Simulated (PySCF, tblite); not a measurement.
# C₆H₉BCl₂O: geometry, infrared bands and NMR shifts

Wanted: the infrared bands and NMR shifts of C₆H₉BCl₂O (`O=C[C@@H]1B(Cl)CCC[C@H]1Cl`), by calculation.

Computed with tblite 0.8.0 and PySCF 2.14.0, with density-fitted response routines of our own, on a single molecule in the gas phase. Atoms are numbered from 0 throughout.

### Step 1. Starting geometry

19 atoms, charge 0, multiplicity 1; geometry from: force field or distance geometry start.

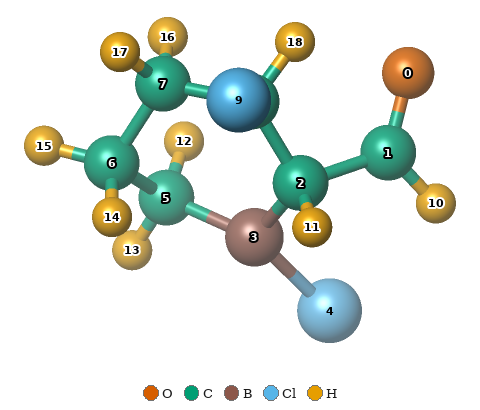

The starting geometry (oxygen orange, carbon teal, boron brown, chlorine blue, hydrogen amber), atoms numbered; sticks join atoms by distance.

### Step 2. Optimising the geometry with GFN2-xTB

The job: settings as JSON, then the geometry in Å.

```
{"job": {"kind": "relax", "xc": "GFN2-xTB", "basis": "xTB"}, "charge": 0, "multiplicity": 1}
O      2.433000     0.436100    -1.509800
C      2.305900     0.029100    -0.355700
C      1.093500     0.371400     0.460600
B      0.476700    -1.002400     0.886200
Cl     1.702600    -2.336600     1.358700
C     -0.938900    -1.455000     0.272000
C     -1.774100    -0.177100     0.352900
C     -1.158700     0.749900    -0.661700
C      0.214600     1.207400    -0.395600
Cl     0.093600     2.876400     0.273900
H      3.102400    -0.600400     0.097500
H      1.393500     0.923900     1.362500
H     -0.822400    -1.768700    -0.789400
H     -1.357700    -2.263500     0.866900
H     -1.623500     0.243100     1.379300
H     -2.825600    -0.414800     0.132900
H     -1.221100     0.205600    -1.634400
H     -1.829400     1.637900    -0.717600
H      0.725600     1.346900    -1.386600
```

Command:

```console
$ OMP_NUM_THREADS=1 python probes_run.py task.json out
```

This one command runs all jobs of the session in turn.

Log:

```text
step      E/eV     max force
  0    -865.92863    2.906
  1    -866.26168    3.090
  2    -866.46916    1.232
  3    -866.57177    0.746
  4    -866.62882    0.637
  5    -866.66465    0.477
  6    -866.69993    0.432
  7    -866.72109    0.430
  8    -866.74394    0.476
  9    -866.76563    0.379
 10    -866.78550    0.352
 11    -866.80038    0.274
 12    -866.81217    0.351
 13    -866.82310    0.340
 14    -866.83346    0.227
 15    -866.84193    0.189
 16    -866.84833    0.156
 17    -866.85331    0.153
 18    -866.85760    0.163
 19    -866.86098    0.136
 20    -866.86331    0.118
 21    -866.86510    0.100
 22    -866.86683    0.123
 23    -866.86860    0.140
 24    -866.87037    0.112
 25    -866.87210    0.118
 26    -866.87402    0.098
 27    -866.87646    0.155
 28    -866.87946    0.153
 29    -866.88262    0.162
 30    -866.88573    0.171
 31    -866.88893    0.157
 32    -866.89240    0.203
 33    -866.89626    0.169
 34    -866.90046    0.181
 35    -866.90512    0.182
 36    -866.91078    0.218
 37    -866.91755    0.270
 38    -866.92438    0.207
 39    -866.93129    0.184
 40    -866.93735    0.173
 41    -866.94165    0.259
 42    -866.94656    0.238
 43    -866.95169    0.139
 44    -866.95782    0.096
 45    -866.95926    0.101
 46    -866.96196    0.090
 47    -866.96336    0.076
 48    -866.96429    0.069
 49    -866.96490    0.060
 50    -866.96553    0.060
 51    -866.96631    0.056
 52    -866.96702    0.056
 53    -866.96785    0.062
 54    -866.96876    0.065
 55    -866.96985    0.071
 56    -866.97101    0.075
 57    -866.97219    0.087
 58    -866.97349    0.090
 59    -866.97502    0.086
 60    -866.97662    0.090
 61    -866.97794    0.074
 62    -866.97889    0.074
 63    -866.97964    0.071
 64    -866.98036    0.062
 65    -866.98110    0.056
 66    -866.98180    0.067
 67    -866.98248    0.058
 68    -866.98323    0.073
 69    -866.98411    0.060
 70    -866.98538    0.082
 71    -866.98634    0.070
 72    -866.98740    0.075
 73    -866.98842    0.076
 74    -866.98938    0.084
 75    -866.99022    0.088
 76    -866.99104    0.059
 77    -866.99182    0.070
 78    -866.99265    0.065
 79    -866.99353    0.079
 80    -866.99458    0.092
 81    -866.99582    0.091
 82    -866.99758    0.098
 83    -866.99964    0.122
 84    -867.00182    0.113
 85    -867.00395    0.097
 86    -867.00614    0.116
 87    -867.00881    0.121
 88    -867.01187    0.141
 89    -867.01435    0.132
 90    -867.01572    0.224
 91    -867.01766    0.094
 92    -867.01914    0.083
 93    -867.02045    0.077
 94    -867.02210    0.079
 95    -867.02281    0.073
 96    -867.02356    0.046
 97    -867.02421    0.047
 98    -867.02467    0.050
 99    -867.02506    0.054
100    -867.02545    0.043
101    -867.02578    0.041
102    -867.02604    0.036
103    -867.02625    0.032
104    -867.02648    0.041
105    -867.02676    0.044
106    -867.02709    0.040
107    -867.02746    0.045
108    -867.02787    0.038
109    -867.02824    0.039
110    -867.02846    0.028
111    -867.02859    0.026
112    -867.02871    0.028
113    -867.02891    0.030
114    -867.02914    0.029
115    -867.02933    0.037
116    -867.02944    0.030
117    -867.02953    0.021
118    -867.02961    0.017
119    -867.02969    0.016
120    -867.02974    0.016
121    -867.02979    0.017
122    -867.02982    0.013
123    -867.02984    0.008
```

Step by step: (not every step is listed)

```csv
step,energy from step 0 (eV),largest force (eV/Å)
0,0.0000,2.9059
1,-0.3330,3.0900
2,-0.5405,1.2318
3,-0.6431,0.7455
4,-0.7002,0.6365
5,-0.7360,0.4767
6,-0.7713,0.4325
7,-0.7925,0.4297
8,-0.8153,0.4765
19,-0.9324,0.1363
30,-0.9571,0.1709
41,-1.0130,0.2594
52,-1.0384,0.0558
63,-1.0510,0.0710
74,-1.0607,0.0844
85,-1.0753,0.0975
96,-1.0949,0.0462
107,-1.0988,0.0448
118,-1.1010,0.0173
119,-1.1011,0.0163
120,-1.1011,0.0164
121,-1.1012,0.0174
122,-1.1012,0.0128
123,-1.1012,0.0079
```

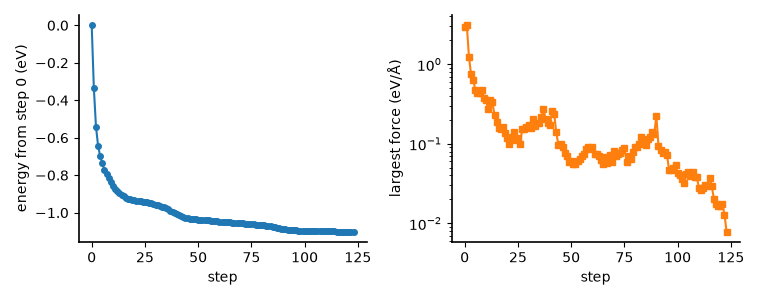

Energy and force, step by step.

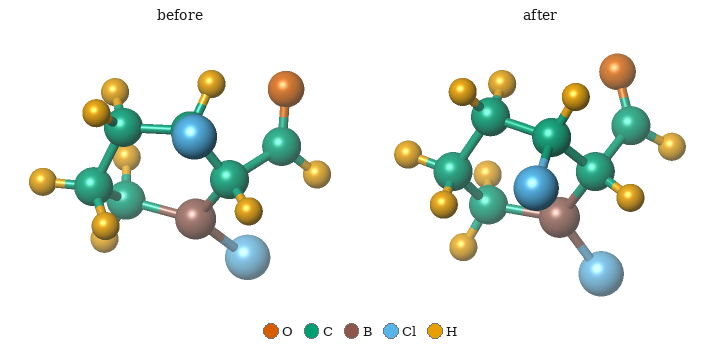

The geometry before (left) and after (right).

Distances of close pairs at the start and the end, largest changes first:

```csv
bond,before (Å),after (Å),change (Å)
B3–Cl4,1.872,1.700,-0.172
C7–C8,1.472,1.522,+0.050
C2–C8,1.485,1.533,+0.048
C2–B3,1.565,1.606,+0.041
B3–C5,1.608,1.576,-0.032
O0–C1,1.230,1.199,-0.031
C8–H18,1.124,1.094,-0.030
C6–H14,1.119,1.091,-0.028
```

The final coordinates are the input of the step that follows.

### Step 3. Infrared spectrum with GFN2-xTB

The job: settings as JSON, then the geometry in Å.

```
{"job": {"kind": "ir", "xc": "GFN2-xTB", "basis": "xTB"}, "charge": 0, "multiplicity": 1}
O      1.890470     0.073027    -1.944844
C      2.121242    -0.101267    -0.781288
C      1.235859     0.328999     0.360270
B      0.563360    -1.010585     0.937975
Cl     1.505408    -2.044356     1.904884
C     -0.896881    -1.395588     0.487140
C     -1.759840    -0.187968     0.097807
C     -0.992679     0.778875    -0.798523
C      0.219550     1.379320    -0.101872
Cl    -0.304858     2.327228     1.328730
H      3.035198    -0.626720    -0.447738
H      1.900042     0.767010     1.112723
H     -0.792890    -2.036616    -0.397406
H     -1.426804    -2.000929     1.225437
H     -2.071064     0.337451     1.001881
H     -2.659407    -0.523995    -0.419952
H     -0.630561     0.260936    -1.688886
H     -1.654189     1.585847    -1.118409
H      0.708242     2.098584    -0.765391
```

Log:

```text
mode    cm-1     km/mol
  1      36.6      1.76
  2      73.2      5.17
  3      97.6      0.26
  4     144.5      6.98
  5     187.3      7.74
  6     216.1      0.53
  7     252.4      2.34
  8     278.9      0.80
  9     306.0      0.58
 10     363.5      2.59
 11     398.4      0.59
 12     473.4      7.71
 13     550.2      3.91
 14     614.5      3.51
 15     666.3      9.44
 16     763.8     14.73
 17     785.4      6.49
 18     862.4     49.79
 19     886.6     41.06
 20     903.3     14.71
 21     936.9     23.09
 22     943.4    103.95
 23     994.8     21.28
 24    1006.8     85.26
 25    1076.4     64.66
 26    1083.1     62.38
 27    1100.3     17.16
 28    1121.7     38.44
 29    1163.2      0.23
 30    1174.4     19.41
 31    1214.1     21.05
 32    1222.6      8.62
 33    1268.2     69.06
 34    1292.9     19.23
 35    1299.5     27.27
 36    1337.9      0.55
 37    1349.1      0.35
 38    1371.3     18.82
 39    1446.0      8.05
 40    1465.1     10.32
 41    1490.2     10.83
 42    1771.6    355.38
 43    2779.2     99.75
 44    2916.5      9.25
 45    2931.5     14.25
 46    2933.6      6.20
 47    2981.7     14.50
 48    2984.3     12.15
 49    2986.9     37.97
 50    2994.6     27.99
 51    3002.1     34.13
```

Which atoms move in the most intense modes:

```csv
cm⁻¹,km/mol,atoms
862,49.8,"B3 31 %, C7 15 %, H17 11 %, C2 11 %"
943,104.0,B3 24 %
1007,85.3,"C2 29 %, C1 17 %, H11 12 %"
1076,64.7,"H11 30 %, H18 13 %, C5 10 %, C6 10 %"
1083,62.4,"B3 35 %, H15 11 %"
1268,69.1,"H11 31 %, C2 21 %, C8 13 %, H16 10 %"
1772,355.4,"C1 59 %, O0 40 %"
2779,99.8,H10 94 %
```

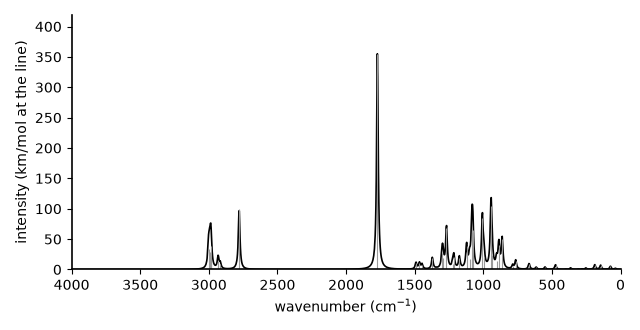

The infrared spectrum from these modes, unscaled. Lines are broadened to a width of 14 cm⁻¹ (Lorentzian).

### Step 4. Nuclear shieldings: PBE0/pcSseg-1

Settings changed since step 3:

```diff
@@ -1,2 +1,2 @@
-{"job": {"kind": "ir", "xc": "GFN2-xTB", "basis": "xTB"}, "charge": 0, "multiplicity": 1}
+{"job": {"kind": "nmr", "xc": "PBE0", "basis": "pcSseg-1"}, "charge": 0, "multiplicity": 1}
 O      1.890470     0.073027    -1.944844
```

Method: GIAO PBE0/pcSseg-1 NMR shielding, non-relativistic, gas phase.

Log:

```text
coarse grid: 17520 points
cycle   1  E = -1253.6043418022  dE =  1.477e+00  |g| = 8.139e-01  |ddm| = 4.008e+00
cycle   2  E = -1253.2045227528  dE =  3.998e-01  |g| = 1.644e+00  |ddm| = 2.255e+00
cycle   3  E = -1253.7364619548  dE = -5.319e-01  |g| = 1.921e-01  |ddm| = 1.754e+00
cycle   4  E = -1253.7442614657  dE = -7.800e-03  |g| = 6.725e-02  |ddm| = 2.296e-01
cycle   5  E = -1253.7452066714  dE = -9.452e-04  |g| = 1.658e-02  |ddm| = 6.806e-02
cycle   6  E = -1253.7452665268  dE = -5.986e-05  |g| = 4.851e-03  |ddm| = 2.110e-02
cycle   7  E = -1253.7452716651  dE = -5.138e-06  |g| = 1.387e-03  |ddm| = 5.858e-03
final grid: 161504 points
cycle   8  E = -1253.8109212407  dE = -5.038e-05  |g| = 1.305e-02  |ddm| = 3.880e-02
cycle   9  E = -1253.8108455387  dE =  7.570e-05  |g| = 2.366e-02  |ddm| = 2.840e-02
cycle  10  E = -1253.8109530986  dE = -1.076e-04  |g| = 2.868e-03  |ddm| = 1.980e-02
cycle  11  E = -1253.8109546640  dE = -1.565e-06  |g| = 5.398e-04  |ddm| = 2.654e-03
cycle  12  E = -1253.8109547271  dE = -6.305e-08  |g| = 1.407e-04  |ddm| = 6.892e-04
cycle  13  E = -1253.8109547313  dE = -4.164e-09  |g| = 4.639e-05  |ddm| = 1.930e-04
cycle  14  E = -1253.8109547318  dE = -5.268e-10  |g| = 1.046e-05  |ddm| = 5.324e-05
converged SCF energy = -1253.8109547318

GIAO shielding tensors (ppm)
atom      isotropic    diamagn.    paramagn.     s11        s22        s33       span
  0 O     -348.535     401.574    -750.109   -983.614   -435.049    373.058   1356.672
  1 C      -15.985     245.805    -261.790   -106.142    -33.158     91.345    197.487
  2 C      110.700     256.190    -145.490     62.770    107.012    162.320     99.549
  3 B       26.370     187.004    -160.634    -36.959     13.507    102.560    139.519
  4 Cl     638.022    1147.888    -509.867    356.122    575.964    981.980    625.858
  5 C      156.180     250.950     -94.770    141.293    154.147    173.101     31.808
  6 C      165.392     246.492     -81.100    153.810    167.564    174.803     20.993
  7 C      150.634     247.156     -96.522    143.085    147.964    160.853     17.768
  8 C      122.996     244.800    -121.805     89.311    120.627    159.049     69.739
  9 Cl     789.195    1147.447    -358.252    533.737    775.467   1058.383    524.646
 10 H       21.904      27.036      -5.132     18.965     20.725     26.022      7.057
 11 H       28.051      31.711      -3.660     23.338     28.626     32.189      8.850
 12 H       30.687      29.736       0.951     26.265     29.814     35.982      9.717
 13 H       29.921      29.038       0.883     24.801     29.714     35.247     10.445
 14 H       29.412      29.906      -0.494     25.083     29.591     33.563      8.480
 15 H       29.991      29.330       0.661     24.099     28.260     37.613     13.513
 16 H       29.328      31.142      -1.814     24.855     27.864     35.265     10.410
 17 H       29.649      30.046      -0.397     25.232     27.749     35.965     10.733
 18 H       26.919      30.871      -3.953     22.459     26.338     31.958      9.499
```

Run time: 80 s. Hardware: 1 thread of Arm Neoverse N1, shared host; peak memory 0.97 GiB.

The references, computed at this level on geometries of the same kind, shield at (ppm): ¹H TMS 31.72, ¹³C TMS 186.9, ¹⁷O H2O 336.1, ¹¹B BF3·OEt2 100.1, ³⁵Cl HCl 950. Their shielding less the atom's gives the shift. The references are single molecules in the gas phase, so shifts against H2O, NH3, PH3, H3PO4 or CFCl3 are not on the usual liquid scales and can be off by tens of ppm.

```csv
atoms,environment,σ (ppm),δ (ppm),δ scaled to CDCl3
C1,aldehyde carbonyl carbon,-16.0,202.9,196.1
C2,"sp3 CH bonded to B, α to a carbonyl",110.7,76.2,72.5
C8,sp3 CH bonded to Cl,123.0,63.9,60.5
C7,sp3 CH2 in a ring,150.6,36.3,33.5
C5,sp3 CH2 bonded to B,156.2,30.7,28.1
C6,sp3 CH2 in a ring,165.4,21.5,19.1
H10,hydrogen on an aldehyde carbonyl carbon,21.90,9.81,9.36
H18,hydrogen on an sp3 CH bonded to Cl,26.92,4.80,4.63
H11,"hydrogen on an sp3 CH bonded to B, α to a carbonyl",28.05,3.67,3.56
H16,hydrogen on an sp3 CH2 in a ring,29.33,2.39,2.36
H14,hydrogen on an sp3 CH2 in a ring,29.41,2.30,2.28
H17,hydrogen on an sp3 CH2 in a ring,29.65,2.07,2.06
H13,hydrogen on an sp3 CH2 bonded to B,29.92,1.80,1.80
H15,hydrogen on an sp3 CH2 in a ring,29.99,1.73,1.73
H12,hydrogen on an sp3 CH2 bonded to B,30.69,1.03,1.08
O0,aldehyde oxygen,-348.5,684.6,–
B3,"boron bonded to 2 C, Cl, in a 6-membered ring",26.4,73.7,–
Cl4,chlorine bonded to B,638,312,–
Cl9,chlorine bonded to C,789,161,–
```

The scaled column applies a straight-line fit of computed shieldings to shifts measured in CDCl3, with any fitted terms for Cl, Br or S neighbours (root-mean-square error 0.16 ppm for H, 1.9 ppm for C).

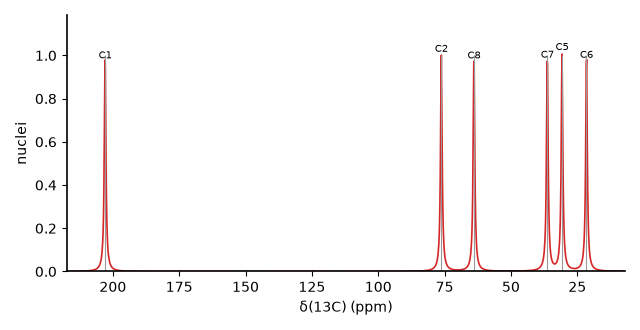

¹³C lines at the computed shifts, without couplings. Lines are broadened to a width of 0.73 ppm (Lorentzian).

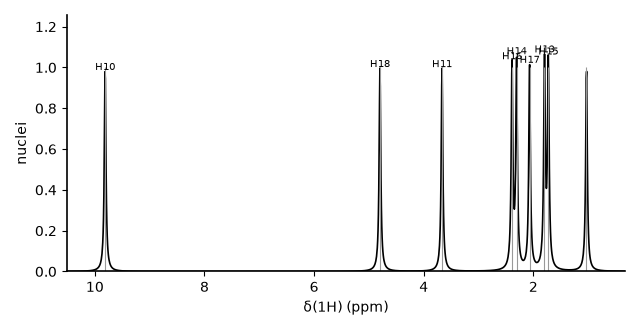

¹H lines at the computed shifts, without couplings. Lines are broadened to a width of 0.04 ppm (Lorentzian).

The run also stored atomic charges by several schemes (e):

```csv
atoms,Mulliken,IAO,Hirshfeld,ESP fit
O0,-0.35,-0.39,-0.21,-0.44
C1,0.29,0.27,0.14,0.41
C2,-0.46,-0.31,-0.12,0.10
B3,0.54,0.23,0.19,0.22
Cl4,-0.18,-0.03,-0.04,-0.15
C5,-0.43,-0.41,-0.15,-0.18
C6,-0.21,-0.25,-0.07,0.15
C7,-0.16,-0.26,-0.08,-0.22
C8,-0.21,-0.07,0.01,-0.23
Cl9,-0.11,-0.13,-0.05,-0.14
```

Mulliken charges:

O0 -0.35; C1 0.29; C2 -0.46; B3 0.54; Cl4 -0.18; C5 -0.43; C6 -0.21; C7 -0.16; C8 -0.21; Cl9 -0.11; H10 0.10; H11 0.18; H12 0.16; H13 0.15; H14 0.13; H15 0.12; H16 0.14; H17 0.14; H18 0.16

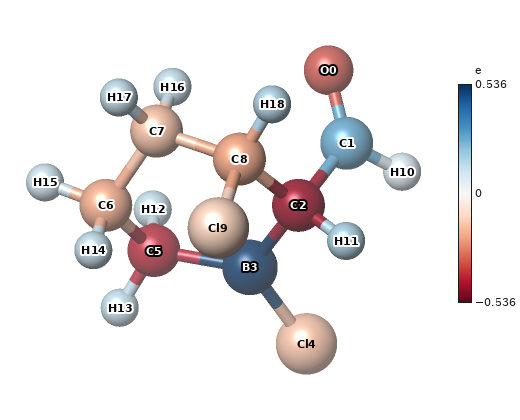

Mulliken charges, as colours on the atoms.

Mayer bond orders: O0–C1 2.00, C1–C2 0.96, C2–B3 0.90, B3–Cl4 1.19, B3–C5 1.03, C5–C6 1.03, C6–C7 1.03, C7–C8 1.00, C8–Cl9 1.01, C8–C2 0.96.

Ring of atoms C2, B3, C5, C6, C7, C8: NICS(0) 0.4, NICS(1) -1.7, NICS(1)zz 1.9 ppm (means of both faces).

### Step 5. Summary of results

| quantity | value |
| --- | --- |
| strongest single infrared mode (GFN2-xTB) | 1772 cm⁻¹, 355 km/mol |
| zero-point energy (GFN2-xTB) | 89.3 kcal/mol |
| ¹³C shifts against TMS (PBE0/pcSseg-1) | 202.9, 76.2, 63.9, 36.3, 30.7, 21.5 ppm |
| ¹H shifts against TMS (PBE0/pcSseg-1) | 9.81, 4.80, 3.67, 2.39, 2.30, 2.07, 1.80, 1.73, 1.03 ppm |
| ¹⁷O shifts against H2O (PBE0/pcSseg-1) | 684.6 ppm |
| ¹¹B shifts against BF3·OEt2 (PBE0/pcSseg-1) | 73.7 ppm |
| ³⁵Cl shifts against HCl (PBE0/pcSseg-1) | 312, 161 ppm |

What this shows: Relaxing lowered the energy by 1.101 eV in 123 steps; the close pair that moved most is B3–Cl4, from 1.872 to 1.700 Å. All 51 modes are real, so the xTB geometry is a minimum. The strongest single mode, at 1772 cm⁻¹, moves mainly C1 and O0. GFN2-xTB is a fitted tight-binding method: band positions and strengths are rough. Its intensities can rank the bands wrongly. The most deshielded carbon is C1 (aldehyde carbonyl carbon), at 202.9 ppm: low-lying n→π* states of the double bond to the heteroatom give a large paramagnetic term (-262 ppm). H10 (hydrogen on an aldehyde carbonyl carbon) lies farthest downfield among hydrogen, at 9.81 ppm; the formyl region, downfield of aromatic protons. At PBE0/pcSseg-1: Shielding is most anisotropic at O0 (span 1357 ppm, paramagnetic term -750 ppm).
